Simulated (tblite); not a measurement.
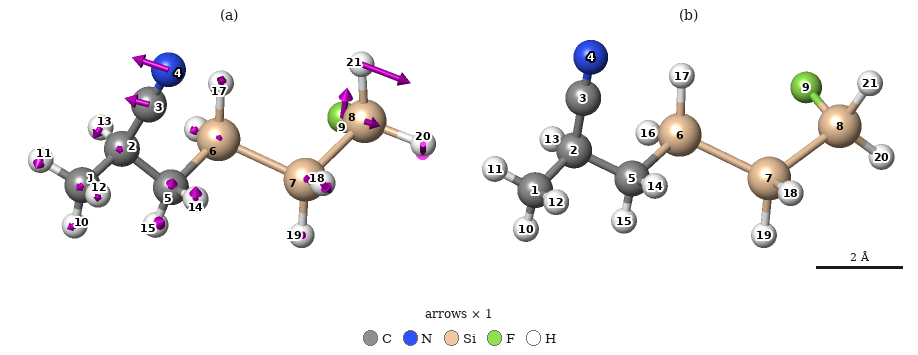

The structure of C₄H₁₂FNSi₃ before (left) and after (right) a relaxation, at one scale. The purple arrows give the displacements, at their true length.

Style: ball-and-stick. Shown at a tilt.

These are results of GFN2-xTB geometry optimisation, gas phase (tblite), not measurements. 

Summarise the run.

Answer. After 165 geometry steps the energy has fallen by 0.894 eV. The atom that moves furthest after the best rigid fit is H21 (1.24 Å). By element the largest moves are H 1.24 Å, N 0.92 Å, F 0.84 Å, C 0.60 Å, Si 0.39 Å. Some distances before and after: Si6–Si7 2.231 → 2.325 Å, Si8–F9 1.693 → 1.619 Å, Si7–Si8 2.243 → 2.304 Å, C5–Si6 1.862 → 1.914 Å. Among the angles between lasting bonds that change: H18–Si7–H19 113.1° → 102.5°, Si7–Si8–H21 106.8° → 116.9°, Si7–Si8–H20 109.3° → 118.5°. Among other motions, groups turn about Si7–Si8 by about 35°, C1–C2 by about 20°.

A run of the GFN2-xTB geometry optimisation behind this (21 atoms in its input) took 9.5 s on one thread of Intel Xeon at 2.5 GHz, with a peak memory of 0.18 GiB. The host was shared, so the time is rough.
